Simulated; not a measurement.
**Single-point calculation, with input and output: Si₂C**

System: Si₂C (P-3m1, 3 atoms in the cell).
Method: DFT, PBE, plane waves, PAW, no spin polarisation.

The structure was made by a generator, so it may or may not be a known phase.

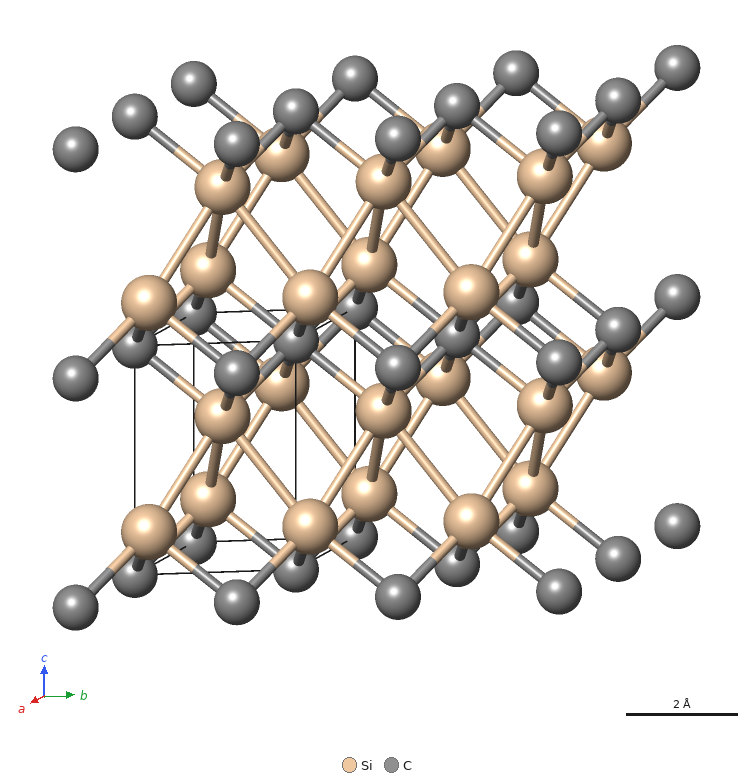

The structure as given in the input (ball-and-stick view of the cell of the calculation, repeated 2 × 3 × 2, seen slightly off an axis). Near neighbours in the crystal (not all of them lie inside the picture): Si has 3 C at 2.07 Å and 3 Si at 2.57 Å; C has 6 Si at 2.07 Å.

### The input
```yaml
crystal:
  lattice:
    - [2.9621371773, 0.0, 0.0]
    - [-1.4810685886, 2.565286045, 0.0]
    - [0.0, 0.0, 4.2624235262]
  atoms:
    - { symbol: Si, position: [0.3333333333, 0.6666666667, 0.7252397385] }
    - { symbol: Si, position: [0.6666666667, 0.3333333333, 0.2747602615] }
    - { symbol: C, position: [0.0, 0.0, 0.0] }
basis:
  ecutwfc: 420
kpoints:
  mp_grid: { grid: [18, 18, 12] }
hamiltonian:
  xc: pbe
scf:
  occupations: { method: gaussian, width: 0.1 }
  mixing: { algorithm: broyden, beta: 0.3, ndim: 2 }
output:
  forces: true
  eigenvalues: true
  stress: true
```

Machine: 1 thread of Arm Neoverse V1, 24 GiB of memory available, shared host.

Launched with:
```bash
dft run input.yaml --threads 1 --pin off --max-ram 2560MiB --backend cpu --events-out ev --progress --plain --runs-dir out
```

### Output
```
Engine: dft, aarch64-unknown-linux-gnu
Pseudopotentials: kind: paw
Pseudopotential: Si, paw, valence charge 4, recommended cutoff 420 eV (normal), Si.paw
Pseudopotential: C, paw, valence charge 4, recommended cutoff 420 eV (normal), C.paw
Functional definition: PBE
  parameter kappa = 0.804
  parameter beta = 0.06672455060314922
  exchange = pbe_x(kappa = kappa, mu = beta*pi^2/3)
  correlation = pbe_c(beta = beta)
Crystal: 3 atoms, lattice volume = 32.389 Å³
Basis set: ecut = 420 eV, 615 PW (Γ), exchange–correlation on 40×40×60 points (8 copies of the dense FFT grid, shifted against one another)
Bands: 10, of which v1, the nominal top of the filled ones, is band 6 counted from 1 (5 counted from 0)
Symmetry: 12 space group operations
Space group: P-3m1 (ITA 164), of the structure as read, at distance tolerance 3.2e-5 Å
k-points: 394 of 3888
Non-local potential: Si, projectors of the file, l = 0: 2, l = 1: 2, l = 2: 2
Non-local potential: C, projectors of the file, l = 0: 2, l = 1: 2, l = 2: 1
PAW form: soft (Blöchl's): semilocal exchange-correlation on the pseudo side does not see the compensation charge
PAW one-centre angular grid: Si, 110 points (default); XC on 64 Gauss nodes
PAW one-centre angular grid: C, 110 points (default); XC on 64 Gauss nodes
Initial density: superposition of atomic densities (neutral atoms: chi_scale 0, normalization atom), corrected by the library's trained network
Initial wavefunctions: pseudopotential atomic-orbital guess
Functional: x = pbe(κ = 0.804, μ = 0.2195149727645171), c = pbe(β = 0.06672455060314922)
SCF iter   1: F=—  HF=-1520.735218 eV  |F-HF|=—  |Δ(HF+E_count)|=         —  Δρ=4.83e-3  dr2=5.00e-3  ethr=1.77e-3  ⟨swp⟩=5.2  Hψ=27872  notcnv=0
preconditioner: auto → none  [metal: Δε(μ)=0.018 eV  Ē_g=11.012 eV  σ=0.100 eV  W_gap=0.10  n_scr=2 (ndim 2)  ℏωp=22.6 eV  f_vac=0.000  D(μ)=0.69/eV (n_scr^D=2)  sad-step TF]
SCF iter   2: F=—  HF=-1520.734928 eV  |F-HF|=—  |Δ(HF+E_count)|=   2.90e-4  Δρ=3.42e-3  dr2=2.30e-3  ethr=4.17e-5  ⟨swp⟩=1.0  Hψ=7114  notcnv=0  κ⁻¹=1.0e0(r=1)
SCF iter   3: F=—  HF=-1520.734753 eV  |F-HF|=—  |Δ(HF+E_count)|=   1.75e-4  Δρ=8.89e-4  dr2=1.34e-4  ethr=1.91e-5  ⟨swp⟩=2.3  Hψ=6008  notcnv=0  κ⁻¹=6.7e-3(r=2)
SCF iter   4: F=—  HF=-1520.734752 eV  |F-HF|=—  |Δ(HF+E_count)|=   1.25e-6  Δρ=1.25e-4  dr2=1.92e-6  ethr=1.12e-6  ⟨swp⟩=2.0  Hψ=6091  notcnv=0  κ⁻¹=6.2e-2(r=2)
SCF iter   5: F=—  HF=-1520.734753 eV  |F-HF|=—  |Δ(HF+E_count)|=   1.11e-6  Δρ=8.68e-5  dr2=8.52e-7  ethr=1.60e-8  ⟨swp⟩=1.0  Hψ=3855  notcnv=0  κ⁻¹=1.8e-3(r=2)
SCF iter   6: F=-1520.734753 eV  HF=-1520.734753 eV  |F-HF|=2.82e-8  |Δ(HF+E_count)|=   4.47e-7  Δρ=2.56e-5  dr2=5.75e-8  ethr=8.33e-10  ⟨swp⟩=3.9  Hψ=16224  notcnv=0
SCF 1 converged in 6 iterations: F = -1520.734753 eV  dr2 = 5.75e-8
  greatest PAW one-centre occupation: 0.649 electrons in one spin orbital (limit 2), on the C atom at site 2 (counted from 0), in its partial waves of l = 0
```

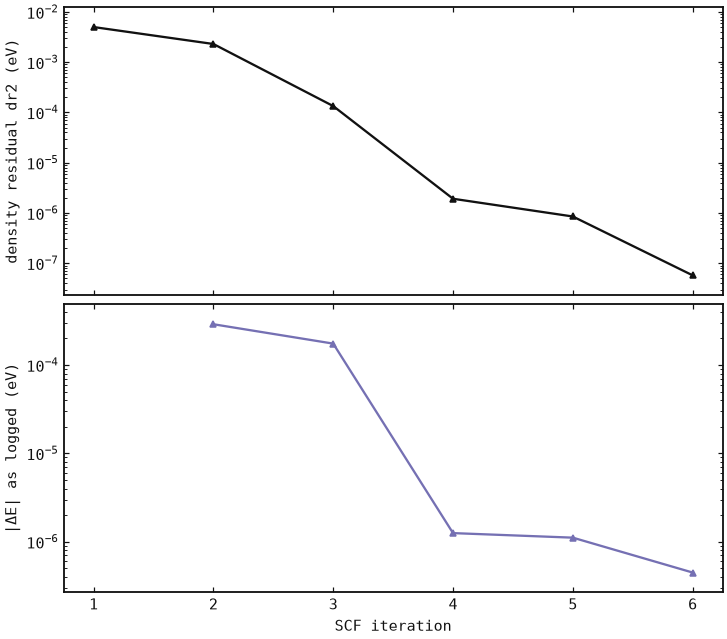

Convergence of the self-consistent field: density residual dr2 and size of the energy change against the SCF iteration. The residual falls at every step.

```
SCF converged after 6 iterations
Stability not checked: this state was not tested for a lower state beside it, because the mixer in use, unlike msr1, does not test its closes by its own steps (another_mixer; see scf.mixing.algorithm and scf.lower_state_search)
Free energy (F): -1520.734753 eV
Harris-Foulkes:  -1520.734753 eV  (|F-HF|=2.82e-8)
Internal energy: -1520.731311 eV  (E = F + TS)
E sigma→0 (E₀):  -1520.733032 eV
Entropy (-TS):   -0.003443 eV (-1.148 meV/atom)
Fermi energy:    12.568453 eV
--- Per-component energies (eV) ---
  E_band       = 63.275908
  E_kinetic    = 175.661824
  E_local      = -86.573591  (includes V_loc(G=0)·N_el)
  E_nonlocal   = 76.243406
  E_hartree    = 32.882029
  E_xc         = -161.675666
  E_vxc        = -157.525448  (∫ρ·V_xc dr)
  E_paw        = -1123.463928  (= ΣΔE_a)
  E_vpaw       = -10.294743  (= ΣTr[D̂ρ^β])
  E_aug_tail   = 0.000018  (compensation charges beyond the density's cutoff)
  E_ewald      = -433.805404
  E_smearing   = -0.003443  (= −TS)
  E_closure    = -0.000000  (closes the sum)
  Σ components = -1520.734753   (vs F -1520.734753, Δ=0.00e0)
--- Forces (eV/Å), atoms counted from 1 ---
  atom   1  Si    -0.00000000     0.00000000     0.00057990
  atom   2  Si     0.00000000    -0.00000000    -0.00057990
  atom   3  C      0.00000000    -0.00000000     0.00000000
  max |Σ_I F_I| component: 1.85e-17 eV/Å
--- Stress (GPa, compression-positive) ---
       -0.016903       0.000000       0.000000
        0.000000      -0.016903      -0.000000
        0.000000      -0.000000       0.007380
  P = ⅓ Tr σ = -0.0088 GPa (-0.088 kbar)
--- Band table (eV; the first three rows and the last of 394) ---
  k-point 0: bands = ["-4.9343", "3.2347", "3.2506", "10.7160", "10.7160", "16.3679", "16.3679", "17.1146", "18.7823", "20.8924"]
  k-point 1: bands = ["-4.8954", "2.1482", "4.4267", "10.7251", "10.7251", "16.4140", "16.4140", "17.1155", "18.5368", "20.9297"]
  k-point 2: bands = ["-4.7821", "1.1599", "5.6827", "10.7503", "10.7503", "16.5519", "16.5519", "17.0487", "17.9357", "20.8181"]
  k-point 393: bands = ["0.3996", "3.6136", "3.6136", "5.4254", "6.2259", "6.2259", "15.3511", "18.9810", "18.9810", "19.2938"]
```

### Results in brief

```tsv
quantity	value
outcome	converged
space group (tolerance 0.01 Å)	P-3m1 (164)
electrons treated	12
free energy	−1520.7348 eV
Fermi energy	12.568 eV
gap on the k-point mesh	none (metallic)
pressure	−0.01 GPa
largest force (length of the vector)	0.001 eV/Å
wall time	7.8 s
peak memory	0.38 GiB
```

### Notes

Settings chosen away from the usual ones: scf.mixing.algorithm set to broyden; scf.mixing.beta set to 0.3; scf.mixing.ndim set to 2.
